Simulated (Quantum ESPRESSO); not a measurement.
# Energy and gap at +3 % biaxial strain: 1T-PdS2, 1 layer

**Set-up.** Quantum ESPRESSO 7.5 driven by ASE, PBE, GBRV ultrasoft, ESM (bc1); atomic heights clamped; cell area 10.928 Å² at zero strain.

| strain (%) | energy (meV a cell) | gap on the mesh (eV) |
| --- | --- | --- |
| −3 | 114.93 | 1.270 |
| −1.5 | 30.82 | 1.259 |
| 0 | 0.00 | 1.243 |
| +1.5 | 16.08 | 1.202 |

One more run was made and is withheld. What are energy and gap at +3 %, and how stiff is the sheet?

**Fit.** About zero, E'' = (30.82 + 16.08 − 2 × 0.00)/1.5² = 20.84 meV per %² and E' = (16.08 − 30.82)/3 = −4.91 meV per %. With E = A K ε², where K = (C11 + C22)/2 + C12 (C11 + C12 for a hexagonal sheet), K = 20.84 × 10/(2 × 10.928) × 16.02 = 153 N/m. The parabola gives E(+3 %) = 0.00 + 3 × (−4.91) + 4.5 × 20.84 = 79.1 meV. Continuing the last slope, the gap is 2 × 1.202 − 1.243 = 1.161 eV.

What the calculation gave: E = 73.2 meV and the gap 1.114 eV. The parabola misses by +5.9 meV, too high, since bonds soften under tension. The gap's line misses by +0.047 eV: the gap is not linear in strain.

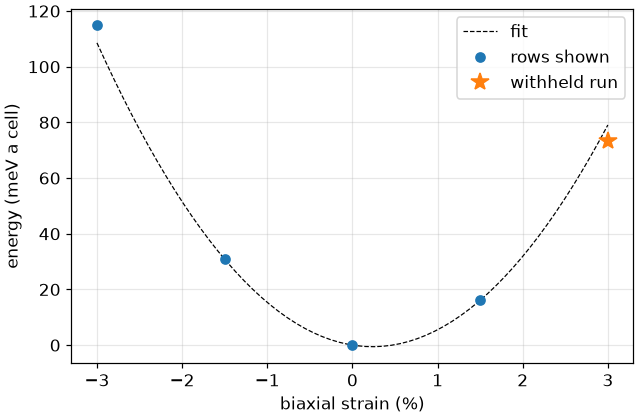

The rows shown, the fit and the withheld run.

Caveats: Clamped heights stiffen sheets with several planes. Semilocal gap, no spin-orbit coupling.

Cost of the run (Quantum ESPRESSO, whole script of 5 runs, PBE, PdS2, k-mesh 12×12×1, cutoff 40 Ry): 5.1 min of wall time on 2 MPI ranks of Arm Neoverse V2, shared host.
